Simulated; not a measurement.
C2H5BClGa

Input

```
basis:
  gaussian: {orbitals: def2-TZVPD}
crystal:
  periodic: [false, false, false]
  atoms:
    - symbol: C
      position_ang: [0.451896, -0.210647, -0.213398]
    - symbol: C
      position_ang: [1.192427, 0.983905, 0.352031]
    - symbol: B
      position_ang: [0.728827, 1.822365, 1.481304]
    - symbol: Cl
      position_ang: [1.927808, 3.114635, 2.069591]
    - symbol: Ga
      position_ang: [3.075885, 0.705117, 1.630985]
    - symbol: H
      position_ang: [1.117045, -1.071796, -0.444001]
    - symbol: H
      position_ang: [-0.063897, 0.048884, -1.163190]
    - symbol: H
      position_ang: [-0.324194, -0.570894, 0.491090]
    - symbol: H
      position_ang: [1.937758, 1.433776, -0.347134]
    - symbol: H
      position_ang: [-0.206665, 1.636601, 2.230978]
hamiltonian: {xc: {name: PBE0}}
output: {forces: true, orbitals: {seedname: orbitals}}
```

Command:

```sh
dft run input.yaml --threads 2 --pin off --max-ram 4350MiB --events-out events.jsonl --progress --plain --runs-dir runs
```

Geometry: PBE-D3(BJ)/def2-SVP.

Computed with isolated molecule in a Gaussian basis; Kohn-Sham density functional theory, functional PBE0.

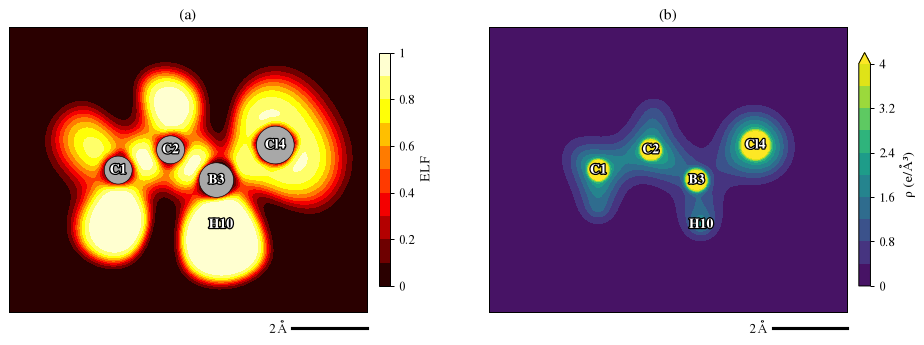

Figure 1. (a) ELF; (b) total electron density on the plane of atoms C1, C2 and B3. Grey discs cover the atomic cores in the ELF map.

**What do the fields say about this system?**

- The section cuts through C, B, Cl and H sites.
- C–B (1.48 Å): ρ at the midpoint is about 1.6 e/Å³; the ELF peaks at about 0.95 between the atoms, as expected for localised, covalent bonding.
- C–C (1.51 Å): ρ at the midpoint is about 1.7 e/Å³; the ELF peaks at about 0.95 between the atoms: localised, covalent bonding.
- B–Cl (1.86 Å): ρ is about 1.1 e/Å³ halfway; the ELF peaks at about 0.90 between the atoms; a shared but strongly polarised pair.
- B–H (1.21 Å): ρ at the midpoint is about 1.2 e/Å³; the ELF climbs to about 1 towards the hydrogen, as it does in any bond to H: an ordinary covalent bond to hydrogen.
- The ELF also peaks beside Cl4, away from the bonds: lone-pair regions.

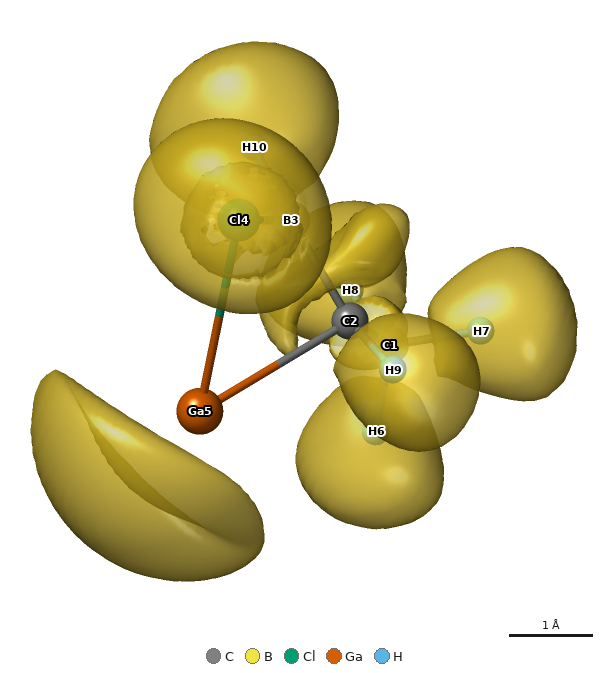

Figure 2. Isosurface of the ELF at 0.8 (yellow), seen at an oblique angle. Core shells and regions of very low density are left out.

**Where are the electrons localised?**

The ELF exceeds this value in one region between bonded B–C atoms (shared pairs), one region between bonded C–C atoms (shared pairs), five regions around hydrogen nuclei, one region on Cl in which the atom's valence shell and bonds are merged and one lobe on Ga, pointing away from the bonds (lone pairs).

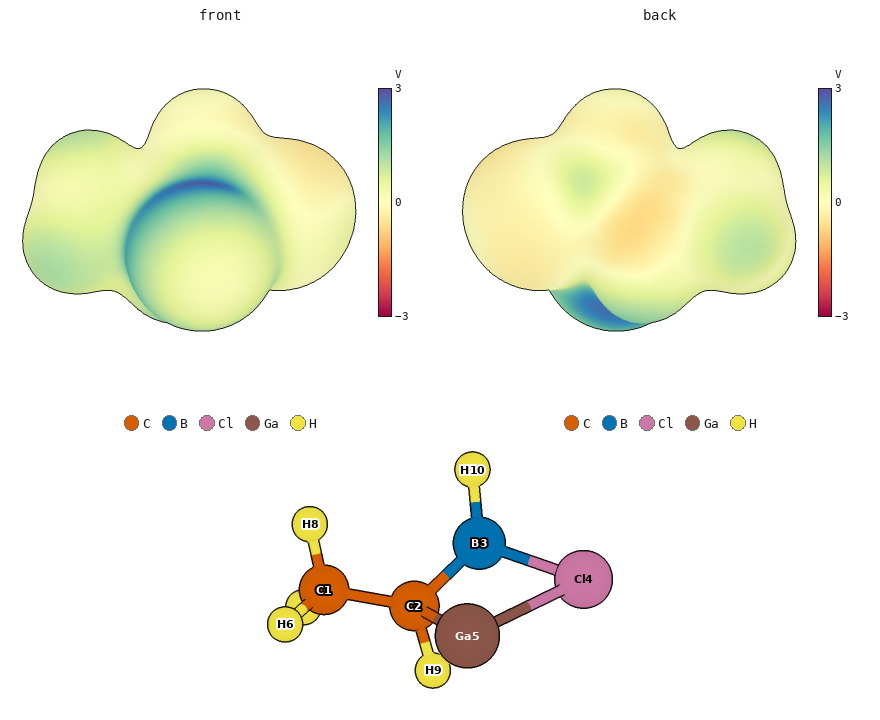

Figure 3. The electrostatic potential painted on the density surface at 0.004 e/bohr³, seen from the front and from behind; the colour scale runs from red (negative) to blue (positive). The bare structure is drawn below in the same view.

**Where is the surface potential most negative and most positive?**

The most negative region (about −0.6 V) lies over C2, the most positive (about +2.7 V) over Ga5.

Time and hardware: the run behind this (10 atoms in its input) took 15 s on 2 threads of Arm Neoverse V1. The host was shared, and the program was a development build.
